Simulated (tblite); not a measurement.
## Geometry relaxation, with input and output: C₃H₈Cl₂Si (part 1 of 2)

C₃H₈Cl₂Si, computed with GFN2-xTB geometry optimisation, gas phase (tblite 0.8.0).

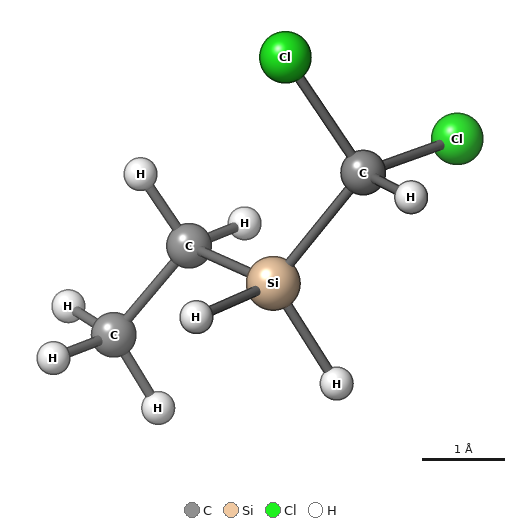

Fig. 1: The structure as given in the input (ball-and-stick view, seen at a tilt).

## Key numbers

```csv
quantity,value
outcome,converged
total energy,−580.1285 eV
hardware,"1 CPU thread, shared host"
peak memory,0.18 GiB
```

## The input
```
{"job": {"kind": "relax", "xc": "GFN2-xTB", "basis": "xTB"}, "charge": 0, "multiplicity": 1}
C     -2.160900     0.144700    -0.173900
C     -0.710800     0.327000    -0.567400
Si     0.541500    -0.383000     0.668200
C      2.286200    -0.135400     0.146400
Cl     2.648000     1.589700     0.012400
Cl     2.581000    -0.960500    -1.398400
H     -2.394000     0.645200     0.774500
H     -2.427000    -0.906500    -0.070300
H     -2.810900     0.581900    -0.939700
H     -0.508900     1.390700    -0.682800
H     -0.545900    -0.151000    -1.534900
H      0.232000    -1.829700     0.856300
H      0.282000     0.249100     2.003400
H      2.986800    -0.562600     0.884000
```

The first line tells a small driver script what to run in tblite; the rest is the geometry in Å.

Run as:
```bash
OMP_NUM_THREADS=1 python <driver script> task.json out
```

## What the program printed
```
step      E/eV     max force
  0    -579.95839    2.964
  1    -580.07082    1.045
  2    -580.09292    0.376
  3    -580.10505    0.338
  4    -580.11314    0.259
  5    -580.11876    0.203
  6    -580.12123    0.107
  7    -580.12244    0.070
  8    -580.12315    0.071
  9    -580.12394    0.080
 10    -580.12469    0.072
 11    -580.12530    0.072
 12    -580.12569    0.053
 13    -580.12593    0.047
 14    -580.12611    0.038
 15    -580.12626    0.038
 16    -580.12636    0.038
 17    -580.12644    0.024
 18    -580.12653    0.031
 19    -580.12665    0.032
 20    -580.12680    0.034
 21    -580.12695    0.026
 22    -580.12709    0.028
 23    -580.12724    0.029
 24    -580.12744    0.039
 25    -580.12768    0.046
 26    -580.12792    0.038
 27    -580.12813    0.036
 28    -580.12828    0.032
 29    -580.12837    0.023
 30    -580.12842    0.015
 31    -580.12844    0.014
 32    -580.12846    0.011
 33    -580.12848    0.010
 34    -580.12850    0.008
```

## Trajectory as extended XYZ (Å, eV, eV/Å), 34 of the 35 frames kept, from step=0 to step=34
```
14
Properties=species:S:1:pos:R:3:forces:R:3 step=0 energy=-579.95839
C    -2.1609    0.1447   -0.1739   -0.5170   0.1640   0.1630
C    -0.7108    0.3270   -0.5674    0.4530  -0.0460  -0.0510
Si    0.5415   -0.3830    0.6682   -2.6430  -0.5170   1.2380
C     2.2862   -0.1354    0.1464    1.6160  -0.1530   0.0520
Cl    2.6480    1.5897    0.0124    0.0890   0.1040  -0.0430
Cl    2.5810   -0.9605   -1.3984    0.0730   0.0200  -0.0240
H    -2.3940    0.6452    0.7745    0.1720  -0.1670  -0.2420
H    -2.4270   -0.9065   -0.0703    0.1080   0.0730   0.0040
H    -2.8109    0.5819   -0.9397    0.0910  -0.1020   0.1340
H    -0.5089    1.3907   -0.6828   -0.0260   0.0980  -0.1580
H    -0.5459   -0.1510   -1.5349   -0.0360   0.1120  -0.0870
H     0.2320   -1.8297    0.8563    0.3410   0.3070  -0.1330
H     0.2820    0.2491    2.0034    0.3470  -0.1140  -0.4440
H     2.9868   -0.5626    0.8840   -0.0700   0.2210  -0.4080
14
Properties=species:S:1:pos:R:3:forces:R:3 step=1 energy=-580.07082
C    -2.1683    0.1470   -0.1715   -0.0350   0.0200  -0.0630
C    -0.7043    0.3263   -0.5681   -0.0950   0.0630  -0.0560
Si    0.5038   -0.3904    0.6859   -0.8470  -0.2300   0.5680
C     2.3093   -0.1375    0.1471   -0.1370  -0.0660   0.0340
Cl    2.6493    1.5912    0.0118    0.1090   0.0690  -0.0350
Cl    2.5820   -0.9602   -1.3988    0.1000   0.0160  -0.0200
H    -2.3916    0.6429    0.7711    0.0890  -0.0400  -0.0270
H    -2.4255   -0.9055   -0.0702    0.0640   0.0460   0.0100
H    -2.8096    0.5804   -0.9378   -0.0280  -0.0270   0.0280
H    -0.5093    1.3921   -0.6850    0.0100   0.0540  -0.1330
H    -0.5464   -0.1494   -1.5361   -0.0020   0.0780  -0.0930
H     0.2369   -1.8254    0.8544    0.2100  -0.0090  -0.0690
H     0.2870    0.2474    1.9971    0.2210   0.0230  -0.1110
H     2.9858   -0.5594    0.8781    0.3420   0.0020  -0.0320
14
Properties=species:S:1:pos:R:3:forces:R:3 step=2 energy=-580.09292
C    -2.1696    0.1476   -0.1725    0.0100   0.0150  -0.0670
C    -0.7055    0.3274   -0.5692   -0.1200   0.0520  -0.0520
Si    0.4843   -0.3954    0.6982   -0.2990  -0.0810   0.1720
C     2.3089   -0.1390    0.1478   -0.3450  -0.0790   0.1260
Cl    2.6515    1.5927    0.0111    0.0750  -0.0010  -0.0270
Cl    2.5840   -0.9599   -1.3992    0.0730   0.0320   0.0150
H    -2.3897    0.6419    0.7702    0.0640  -0.0140   0.0040
H    -2.4241   -0.9045   -0.0700    0.0460   0.0170   0.0050
H    -2.8100    0.5798   -0.9371   -0.0790  -0.0010  -0.0130
H    -0.5091    1.3932   -0.6878    0.0140   0.0370  -0.1110
H    -0.5465   -0.1478   -1.5380    0.0060   0.0710  -0.0620
H     0.2413   -1.8251    0.8529    0.1400  -0.1830  -0.0320
H     0.2916    0.2477    1.9944    0.1500   0.1120   0.1080
H     2.9922   -0.5591    0.8770    0.2640   0.0230  -0.0660
14
Properties=species:S:1:pos:R:3:forces:R:3 step=3 energy=-580.10505
C    -2.1705    0.1484   -0.1742   -0.0100   0.0170  -0.0510
C    -0.7082    0.3290   -0.5709   -0.0730   0.0400  -0.0460
Si    0.4672   -0.3997    0.7081    0.0340   0.0040  -0.0740
C     2.3025   -0.1416    0.1512   -0.2920  -0.0680   0.1560
Cl    2.6541    1.5933    0.0101    0.0210  -0.0810  -0.0120
Cl    2.5865   -0.9590   -1.3990    0.0260   0.0500   0.0650
H    -2.3873    0.6410    0.7697    0.0430   0.0030   0.0100
H    -2.4224   -0.9037   -0.0698    0.0310  -0.0010  -0.0040
H    -2.8119    0.5794   -0.9370   -0.1090   0.0120  -0.0310
H    -0.5088    1.3946   -0.6915    0.0110   0.0180  -0.0850
H    -0.5464   -0.1453   -1.5403    0.0090   0.0590  -0.0380
H     0.2466   -1.8291    0.8514    0.0880  -0.2610  -0.0070
H     0.2973    0.2504    1.9955    0.0970   0.1550   0.2280
H     3.0006   -0.5581    0.8745    0.1240   0.0530  -0.1120
14
Properties=species:S:1:pos:R:3:forces:R:3 step=4 energy=-580.11314
C    -2.1718    0.1494   -0.1763   -0.0310   0.0200  -0.0360
C    -0.7111    0.3309   -0.5730   -0.0200   0.0240  -0.0340
Si    0.4545   -0.4029    0.7142    0.1860   0.0260  -0.1260
C     2.2939   -0.1447    0.1565   -0.1410  -0.0310   0.1100
Cl    2.6563    1.5920    0.0093   -0.0330  -0.1300   0.0060
Cl    2.5887   -0.9573   -1.3975   -0.0240   0.0550   0.0990
H    -2.3847    0.6403    0.7694    0.0220   0.0130   0.0040
H    -2.4206   -0.9031   -0.0698    0.0170  -0.0070  -0.0140
H    -2.8153    0.5793   -0.9375   -0.1180   0.0150  -0.0300
H    -0.5084    1.3960   -0.6959    0.0050   0.0090  -0.0590
H    -0.5462   -0.1425   -1.5426    0.0070   0.0430  -0.0260
H     0.2522   -1.8366    0.8502    0.0580  -0.2270   0.0040
H     0.3032    0.2551    2.0005    0.0650   0.1310   0.2140
H     3.0085   -0.5563    0.8703    0.0050   0.0580  -0.1110
14
Properties=species:S:1:pos:R:3:forces:R:3 step=5 energy=-580.11876
C    -2.1735    0.1505   -0.1786   -0.0360   0.0200  -0.0240
C    -0.7135    0.3327   -0.5753    0.0240   0.0040  -0.0100
Si    0.4471   -0.4053    0.7176    0.1940   0.0120  -0.0580
C     2.2854   -0.1476    0.1624    0.0210   0.0090   0.0280
Cl    2.6573    1.5885    0.0087   -0.0740  -0.1230   0.0220
Cl    2.5899   -0.9550   -1.3944   -0.0650   0.0380   0.0960
H    -2.3822    0.6400    0.7691    0.0030   0.0180  -0.0100
H    -2.4188   -0.9027   -0.0701    0.0050  -0.0010  -0.0240
H    -2.8202    0.5795   -0.9383   -0.1050   0.0090  -0.0140
H    -0.5079    1.3973   -0.7004    0.0000   0.0070  -0.0360
H    -0.5460   -0.1394   -1.5450    0.0040   0.0240  -0.0220
H     0.2578   -1.8464    0.8493    0.0450  -0.1150   0.0050
H     0.3093    0.2611    2.0079    0.0500   0.0620   0.1080
H     3.0146   -0.5537    0.8649   -0.0660   0.0360  -0.0620
14
Properties=species:S:1:pos:R:3:forces:R:3 step=6 energy=-580.12123
C    -2.1748    0.1514   -0.1800   -0.0220   0.0170  -0.0190
C    -0.7141    0.3336   -0.5764    0.0350  -0.0080   0.0070
Si    0.4476   -0.4061    0.7182    0.1050  -0.0100   0.0170
C     2.2822   -0.1486    0.1652    0.0750   0.0230  -0.0210
Cl    2.6563    1.5849    0.0089   -0.0790  -0.0670   0.0260
Cl    2.5891   -0.9534   -1.3913   -0.0730   0.0100   0.0580
H    -2.3811    0.6403    0.7688   -0.0050   0.0160  -0.0200
H    -2.4180   -0.9025   -0.0707    0.0000   0.0080  -0.0270
H    -2.8242    0.5797   -0.9389   -0.0800   0.0010   0.0030
H    -0.5078    1.3980   -0.7030   -0.0020   0.0050  -0.0220
H    -0.5458   -0.1377   -1.5464    0.0030   0.0140  -0.0180
H     0.2610   -1.8524    0.8490    0.0490  -0.0250   0.0010
H     0.3128    0.2646    2.0127    0.0510   0.0100   0.0180
H     3.0161   -0.5521    0.8617   -0.0550   0.0040  -0.0030
14
Properties=species:S:1:pos:R:3:forces:R:3 step=7 energy=-580.12244
C    -2.1757    0.1521   -0.1810   -0.0030   0.0120  -0.0160
C    -0.7137    0.3338   -0.5767    0.0270  -0.0100   0.0130
Si    0.4505   -0.4066    0.7184    0.0140  -0.0190   0.0500
C     2.2820   -0.1485    0.1659    0.0600   0.0140  -0.0280
Cl    2.6542    1.5820    0.0096   -0.0660  -0.0020   0.0220
Cl    2.5873   -0.9525   -1.3889   -0.0650  -0.0160   0.0110
H    -2.3808    0.6407    0.7683   -0.0080   0.0140  -0.0250
H    -2.4177   -0.9023   -0.0715   -0.0020   0.0150  -0.0260
H    -2.8275    0.5799   -0.9391   -0.0520  -0.0040   0.0140
H    -0.5077    1.3983   -0.7045    0.0000  -0.0010  -0.0130
H    -0.5456   -0.1367   -1.5473    0.0040   0.0090  -0.0100
H     0.2633   -1.8554    0.8489    0.0550   0.0250  -0.0020
H     0.3152    0.2663    2.0152    0.0550  -0.0170  -0.0290
H     3.0156   -0.5514    0.8605   -0.0180  -0.0190   0.0390
14
Properties=species:S:1:pos:R:3:forces:R:3 step=8 energy=-580.12315
C    -2.1762    0.1526   -0.1819    0.0090   0.0070  -0.0130
C    -0.7130    0.3337   -0.5766    0.0120  -0.0070   0.0100
Si    0.4526   -0.4071    0.7193   -0.0320  -0.0140   0.0400
C     2.2829   -0.1482    0.1658    0.0250  -0.0030  -0.0100
Cl    2.6518    1.5805    0.0103   -0.0510   0.0420   0.0170
Cl    2.5850   -0.9524   -1.3874   -0.0530  -0.0320  -0.0220
H    -2.3809    0.6413    0.7676   -0.0080   0.0110  -0.0240
H    -2.4176   -0.9019   -0.0724   -0.0030   0.0160  -0.0230
H    -2.8303    0.5799   -0.9389   -0.0280  -0.0060   0.0170
H    -0.5077    1.3985   -0.7054    0.0040  -0.0070  -0.0040
H    -0.5455   -0.1361   -1.5480    0.0060   0.0050   0.0000
H     0.2655   -1.8567    0.8488    0.0560   0.0370  -0.0020
H     0.3176    0.2669    2.0160    0.0560  -0.0230  -0.0380
H     3.0149   -0.5514    0.8606    0.0070  -0.0270   0.0520
14
Properties=species:S:1:pos:R:3:forces:R:3 step=9 energy=-580.12394
C    -2.1766    0.1535   -0.1831    0.0150   0.0020  -0.0070
C    -0.7121    0.3335   -0.5764   -0.0090   0.0000   0.0000
Si    0.4542   -0.4079    0.7209   -0.0530   0.0020   0.0020
C     2.2842   -0.1481    0.1658   -0.0200  -0.0230   0.0200
Cl    2.6481    1.5796    0.0115   -0.0330   0.0720   0.0110
Cl    2.5814   -0.9529   -1.3862   -0.0380  -0.0410  -0.0450
H    -2.3810    0.6421    0.7663   -0.0080   0.0090  -0.0180
H    -2.4175   -0.9011   -0.0739   -0.0050   0.0120  -0.0180
H    -2.8340    0.5798   -0.9384    0.0030  -0.0050   0.0140
H    -0.5076    1.3985   -0.7067    0.0100  -0.0120   0.0080
H    -0.5452   -0.1351   -1.5487    0.0110  -0.0020   0.0130
H     0.2693   -1.8576    0.8487    0.0510   0.0330   0.0010
H     0.3215    0.2673    2.0165    0.0500  -0.0210  -0.0280
H     3.0145   -0.5519    0.8616    0.0250  -0.0260   0.0480
14
Properties=species:S:1:pos:R:3:forces:R:3 step=10 energy=-580.12469
C    -2.1768    0.1544   -0.1846    0.0120  -0.0040   0.0010
C    -0.7114    0.3334   -0.5762   -0.0260   0.0060  -0.0090
Si    0.4546   -0.4088    0.7226   -0.0440   0.0200  -0.0420
C     2.2849   -0.1485    0.1664   -0.0500  -0.0320   0.0400
Cl    2.6437    1.5799    0.0129   -0.0210   0.0680   0.0060
Cl    2.5771   -0.9540   -1.3857   -0.0240  -0.0360  -0.0440
H    -2.3812    0.6431    0.7646   -0.0070   0.0070  -0.0080
H    -2.4175   -0.9002   -0.0758   -0.0060   0.0030  -0.0100
H    -2.8378    0.5796   -0.9377    0.0300   0.0000   0.0040
H    -0.5072    1.3983   -0.7080    0.0160  -0.0120   0.0190
H    -0.5446   -0.1341   -1.5493    0.0150  -0.0110   0.0200
H     0.2743   -1.8582    0.8486    0.0400   0.0170   0.0050
H     0.3265    0.2674    2.0167    0.0390  -0.0130  -0.0070
H     3.0146   -0.5528    0.8633    0.0260  -0.0150   0.0270
14
Properties=species:S:1:pos:R:3:forces:R:3 step=11 energy=-580.12530
C    -2.1769    0.1551   -0.1859    0.0010  -0.0070   0.0070
C    -0.7112    0.3334   -0.5763   -0.0310   0.0090  -0.0150
Si    0.4539   -0.4092    0.7235   -0.0200   0.0290  -0.0630
C     2.2848   -0.1495    0.1676   -0.0520  -0.0240   0.0360
Cl    2.6394    1.5813    0.0143   -0.0150   0.0320   0.0050
Cl    2.5728   -0.9557   -1.3860   -0.0160  -0.0180  -0.0200
H    -2.3815    0.6441    0.7630   -0.0060   0.0050   0.0020
H    -2.4175   -0.8992   -0.0777   -0.0070  -0.0060  -0.0020
H    -2.8407    0.5794   -0.9370    0.0460   0.0070  -0.0100
H    -0.5065    1.3980   -0.7088    0.0190  -0.0050   0.0250
H    -0.5438   -0.1334   -1.5494    0.0170  -0.0190   0.0180
H     0.2796   -1.8584    0.8486    0.0260   0.0010   0.0090
H     0.3319    0.2674    2.0167    0.0260  -0.0050   0.0100
H     3.0151   -0.5537    0.8652    0.0140   0.0010  -0.0020
14
Properties=species:S:1:pos:R:3:forces:R:3 step=12 energy=-580.12569
C    -2.1770    0.1555   -0.1865   -0.0080  -0.0060   0.0090
C    -0.7117    0.3336   -0.5766   -0.0220   0.0080  -0.0120
Si    0.4530   -0.4090    0.7231   -0.0010   0.0230  -0.0480
C     2.2840   -0.1504    0.1690   -0.0310  -0.0060   0.0150
Cl    2.6364    1.5827    0.0153   -0.0150  -0.0070   0.0050
Cl    2.5697   -0.9570   -1.3864   -0.0130   0.0000   0.0090
H    -2.3818    0.6448    0.7620   -0.0050   0.0020   0.0090
H    -2.4177   -0.8988   -0.0789   -0.0080  -0.0110   0.0030
H    -2.8416    0.5795   -0.9368    0.0460   0.0120  -0.0210
H    -0.5058    1.3977   -0.7088    0.0170   0.0030   0.0230
H    -0.5430   -0.1334   -1.5492    0.0130  -0.0220   0.0110
H     0.2834   -1.8585    0.8488    0.0150  -0.0040   0.0090
H     0.3357    0.2672    2.0168    0.0160  -0.0040   0.0110
H     3.0157   -0.5543    0.8663   -0.0020   0.0110  -0.0220
14
Properties=species:S:1:pos:R:3:forces:R:3 step=13 energy=-580.12593
C    -2.1771    0.1555   -0.1867   -0.0110  -0.0030   0.0060
C    -0.7123    0.3338   -0.5770   -0.0070   0.0030  -0.0050
Si    0.4523   -0.4084    0.7219    0.0050   0.0090  -0.0150
C     2.2830   -0.1511    0.1699   -0.0080   0.0090  -0.0070
Cl    2.6344    1.5835    0.0159   -0.0160  -0.0300   0.0050
Cl    2.5677   -0.9578   -1.3866   -0.0120   0.0100   0.0250
H    -2.3821    0.6453    0.7616   -0.0050  -0.0010   0.0100
H    -2.4180   -0.8987   -0.0795   -0.0080  -0.0100   0.0060
H    -2.8411    0.5797   -0.9371    0.0360   0.0140  -0.0260
H    -0.5050    1.3976   -0.7083    0.0110   0.0080   0.0170
H    -0.5422   -0.1339   -1.5489    0.0070  -0.0190   0.0030
H     0.2858   -1.8584    0.8490    0.0090   0.0000   0.0070
H     0.3381    0.2669    2.0169    0.0100  -0.0060   0.0040
H     3.0160   -0.5545    0.8666   -0.0110   0.0150  -0.0280
14
Properties=species:S:1:pos:R:3:forces:R:3 step=14 energy=-580.12611
C    -2.1774    0.1555   -0.1866   -0.0080   0.0000   0.0010
C    -0.7130    0.3340   -0.5774    0.0080  -0.0020   0.0040
Si    0.4520   -0.4078    0.7208    0.0040  -0.0060   0.0170
C     2.2821   -0.1513    0.1704    0.0060   0.0160  -0.0200
Cl    2.6327    1.5835    0.0164   -0.0140  -0.0310   0.0030
Cl    2.5662   -0.9583   -1.3863   -0.0110   0.0120   0.0250
H    -2.3824    0.6455    0.7616   -0.0050  -0.0040   0.0070
H    -2.4184   -0.8989   -0.0798   -0.0070  -0.0050   0.0060
H    -2.8398    0.5802   -0.9379    0.0250   0.0140  -0.0250
H    -0.5043    1.3977   -0.7075    0.0030   0.0080   0.0100
H    -0.5416   -0.1346   -1.5485    0.0010  -0.0130  -0.0010
H     0.2875   -1.8582    0.8494    0.0060   0.0040   0.0040
H     0.3399    0.2665    2.0170    0.0060  -0.0070  -0.0030
H     3.0159   -0.5543    0.8663   -0.0130   0.0140  -0.0250
14
Properties=species:S:1:pos:R:3:forces:R:3 step=15 energy=-580.12626
C    -2.1778    0.1554   -0.1866    0.0000   0.0030  -0.0050
C    -0.7133    0.3341   -0.5776    0.0170  -0.0070   0.0120
Si    0.4519   -0.4074    0.7201    0.0010  -0.0160   0.0350
C     2.2814   -0.1513    0.1704    0.0080   0.0140  -0.0210
Cl    2.6311    1.5831    0.0169   -0.0100  -0.0170  -0.0010
Cl    2.5646   -0.9584   -1.3857   -0.0080   0.0080   0.0120
H    -2.3828    0.6457    0.7616   -0.0050  -0.0060   0.0000
H    -2.4189   -0.8991   -0.0799   -0.0070   0.0030   0.0040
H    -2.8383    0.5809   -0.9390    0.0150   0.0100  -0.0200
H    -0.5036    1.3979   -0.7066   -0.0030   0.0030   0.0030
H    -0.5410   -0.1355   -1.5482   -0.0040  -0.0040  -0.0010
H     0.2891   -1.8579    0.8497    0.0030   0.0050   0.0030
H     0.3415    0.2660    2.0170    0.0030  -0.0060  -0.0050
H     3.0156   -0.5539    0.8656   -0.0090   0.0090  -0.0170
14
Properties=species:S:1:pos:R:3:forces:R:3 step=16 energy=-580.12636
C    -2.1780    0.1555   -0.1867    0.0080   0.0050  -0.0080
C    -0.7133    0.3341   -0.5775    0.0180  -0.0090   0.0160
Si    0.4518   -0.4074    0.7202    0.0000  -0.0170   0.0340
C     2.2809   -0.1510    0.1702    0.0010   0.0070  -0.0130
Cl    2.6296    1.5824    0.0173   -0.0050   0.0040  -0.0040
Cl    2.5632   -0.9584   -1.3850   -0.0040   0.0020  -0.0050
H    -2.3832    0.6457    0.7616   -0.0050  -0.0070  -0.0060
H    -2.4193   -0.8992   -0.0800   -0.0070   0.0100   0.0010
H    -2.8370    0.5816   -0.9402    0.0100   0.0060  -0.0130
H    -0.5032    1.3981   -0.7060   -0.0060  -0.0050   0.0000
H    -0.5407   -0.1362   -1.5480   -0.0060   0.0030   0.0040
H     0.2904   -1.8578    0.8501    0.0000   0.0000   0.0030
H     0.3429    0.2656    2.0171    0.0010  -0.0030   0.0000
H     3.0152   -0.5535    0.8648   -0.0030   0.0040  -0.0080
14
Properties=species:S:1:pos:R:3:forces:R:3 step=18 energy=-580.12653
C    -2.1779    0.1558   -0.1874    0.0100   0.0030  -0.0060
C    -0.7123    0.3335   -0.5765    0.0030  -0.0070   0.0120
Si    0.4518   -0.4083    0.7221    0.0050  -0.0040   0.0030
C     2.2799   -0.1504    0.1694   -0.0110  -0.0060   0.0050
Cl    2.6269    1.5820    0.0175    0.0000   0.0290  -0.0100
Cl    2.5608   -0.9583   -1.3845   -0.0010  -0.0050  -0.0270
H    -2.3841    0.6455    0.7611   -0.0050   0.0000  -0.0120
H    -2.4204   -0.8986   -0.0802   -0.0050   0.0120  -0.0080
H    -2.8347    0.5829   -0.9426    0.0100   0.0010  -0.0020
H    -0.5028    1.3979   -0.7051   -0.0010  -0.0150   0.0020
H    -0.5405   -0.1369   -1.5473    0.0000   0.0060   0.0130
H     0.2927   -1.8580    0.8508   -0.0050  -0.0180   0.0060
H     0.3453    0.2651    2.0175   -0.0040   0.0060   0.0210
H     3.0147   -0.5526    0.8632    0.0060  -0.0010   0.0020
```

Timing: the GFN2-xTB geometry optimisation behind this (14 atoms in its input) needed 0.4 s of wall time on one thread of Arm Neoverse N1. The machine was shared with other jobs.
